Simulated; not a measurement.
## Run report: SiHClF2 (charge −1), single-point calculation

System: SiHClF2, charge −1, multiplicity 2.
Method: B3LYP/def2-TZVP, UKS.

The geometry was optimised with wB97X-V/def2-SVP.

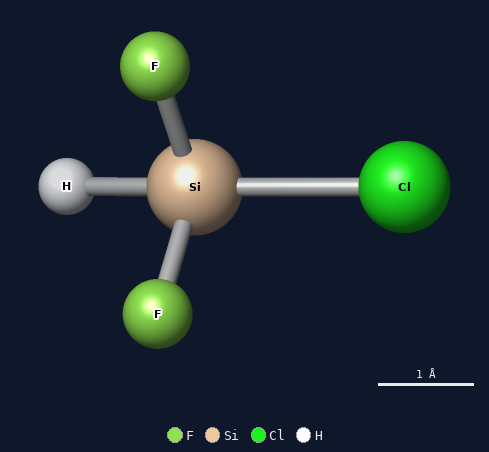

Figure 1. The input geometry (ball-and-stick view, seen at a tilt).

Input
```yaml
crystal:
  periodic: [false, false, false]
  atoms:
    - {symbol: F, position_ang: [-0.316464, -0.767282, 1.234704]}
    - {symbol: Si, position_ang: [0.283284, -0.155937, -0.186160]}
    - {symbol: F, position_ang: [-0.002317, 1.473461, -0.060507]}
    - {symbol: Cl, position_ang: [-1.704506, -0.539950, -1.332841]}
    - {symbol: H, position_ang: [1.789903, -0.084092, 0.303504]}
basis:
  gaussian: {orbitals: def2-TZVP}
total_charge: -1
magnetization: {spin_polarized: true, initial_magnetization: 1}
hamiltonian: {xc: {name: B3LYP}}
```

Launch command:
```bash
dft run run.yaml --threads 1 --pin off --max-ram 3480MiB --events-out events.jsonl --progress --plain --runs-dir runs
```

What the program printed
```
Functional definition: B3LYP
  name "B3LYP"
  parameter a0 = 0.2
  parameter ax = 0.72
  parameter ac = 0.81
  exchange = (1 - a0 - ax)*slater_x + ax*b88_x + a0*exact_x
  correlation = (1 - ac)*vwn_rpa_c + ac*lyp_c
880 factors; their error is unknown
mean field evaluation 1: about -25858.4787 eV, gradient 1.1e1 eV
mean field evaluation 2: about -25858.6376 eV, gradient 1.0e1 eV
mean field evaluation 4: about -25859.1579 eV, gradient 6.0e-1 eV
mean field evaluation 8: about -25859.1589 eV, gradient 3.3e-2 eV
mean field evaluation 16: about -25859.2315 eV, gradient 8.2e-5 eV
mean field -25859.23152589 eV, -950.3092305598 hartree, gradient 1.2e-5 eV, S^2 0.753172; 0 other end points of the search recorded, 0 dependent functions left out
reference -25859.23174803 eV, -950.3092387232 hartree; 26, 25 occupied and 116, 117 virtual orbitals, 880 factors
Total energy: -25859.23174803 eV, -950.3092387232 hartree
```

Results in brief

```csv
quantity,value
outcome,converged
total energy,−950.309239 hartree
basis functions,142
⟨S²⟩,0.753
SCF solution under orbital rotations,stable
hardware,"1 thread of Arm Neoverse V1, 24 GiB of memory available, shared host"
wall time,6.6 s
peak memory,0.34 GiB
```
